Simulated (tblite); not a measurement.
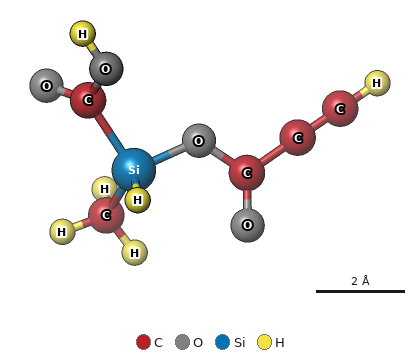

**Figure 1.** The input geometry (ball-and-stick view, seen at a tilt).

C5H6O4Si: frequency calculation

- system: C5H6O4Si
- method: GFN2-xTB harmonic vibrations, gas phase (tblite 0.8.0)

It belongs to a series of runs on one base structure; here: H on Si replaced by COOH.

## Input
```
{"job": {"kind": "ir", "xc": "GFN2-xTB", "basis": "xTB"}, "charge": 0, "multiplicity": 1}
C      3.872025     1.077760    -0.552062
C      2.901475     0.585844    -0.045774
C      1.746191    -0.013859     0.573571
O      1.795534    -0.781556     1.495991
O      0.613021     0.383073     0.000978
Si    -0.880217    -0.153539     0.511568
C     -1.092550    -2.002941     0.182597
C     -2.020779     0.891711    -0.626496
O     -2.793583     0.469800    -1.448462
O     -1.901323     2.198651    -0.376316
H      4.721248     1.510067    -0.995503
H     -1.074966     0.279531     1.892927
H     -2.091058    -2.339795     0.442961
H     -0.379771    -2.586429     0.759580
H     -0.936563    -2.228880    -0.871215
H     -2.486283     2.719506    -0.955755
```

The first line tells a small driver script what to run in tblite; the rest is the geometry in Å.

Command:
```bash
OMP_NUM_THREADS=1 python <driver script> task.json out
```

## The program's output
```
mode    cm-1     km/mol
  1      -4.9      3.07
  2      40.0      4.28
  3      52.0      1.11
  4      68.0      0.61
  5      99.2      0.14
  6     104.9      2.63
  7     141.8      1.89
  8     153.9      2.21
  9     195.1      4.20
 10     248.1      1.97
 11     281.5     18.71
 12     404.6     12.05
 13     468.8     26.66
 14     474.8     46.65
 15     566.2     21.91
 16     613.0     92.03
 17     634.3     18.11
 18     658.1    166.90
 19     679.2      6.41
 20     694.5     98.48
 21     707.6     88.23
 22     744.7     35.90
 23     755.5     83.69
 24     800.2    128.43
 25     825.1    175.92
 26     840.8    130.21
 27     923.4     71.70
 28    1122.7    209.48
 29    1179.7    745.09
 30    1216.0     50.55
 31    1363.9     26.24
 32    1452.1      2.57
 33    1459.7      2.59
 34    1744.3    416.57
 35    1762.1    312.44
 36    2246.4     73.12
 37    2289.3    237.81
 38    3012.7      9.08
 39    3038.7      7.31
 40    3054.3      9.07
 41    3363.7     13.21
 42    3374.3      8.84
```

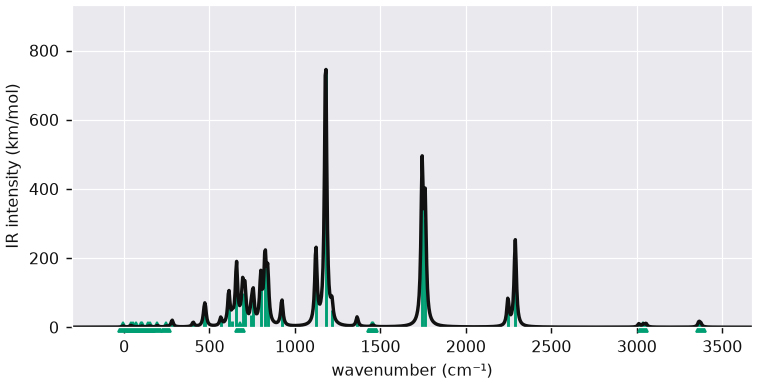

**Figure 2.** Harmonic infrared spectrum, unscaled: sticks (degenerate modes added up, dark ones marked on the axis) with a Lorentzian envelope of 16 cm⁻¹ full width, scaled to the tallest stick. 42 modes from 5i to 3374 cm⁻¹, none imaginary beyond the noise of the force constants (under 8i cm⁻¹). The strongest line is at 1180 cm⁻¹ (745 km/mol).

## Summary

| quantity | value |
| --- | --- |
| outcome | converged |
| total energy | −863.3715 eV |
| zero-point energy | 62.6940 kcal/mol |
| hardware | 1 CPU thread, shared host |
| wall time | 1.1 s |
| peak memory | 0.18 GiB |

Hardware used: one thread of Arm Neoverse N1. The machine was shared with other jobs.
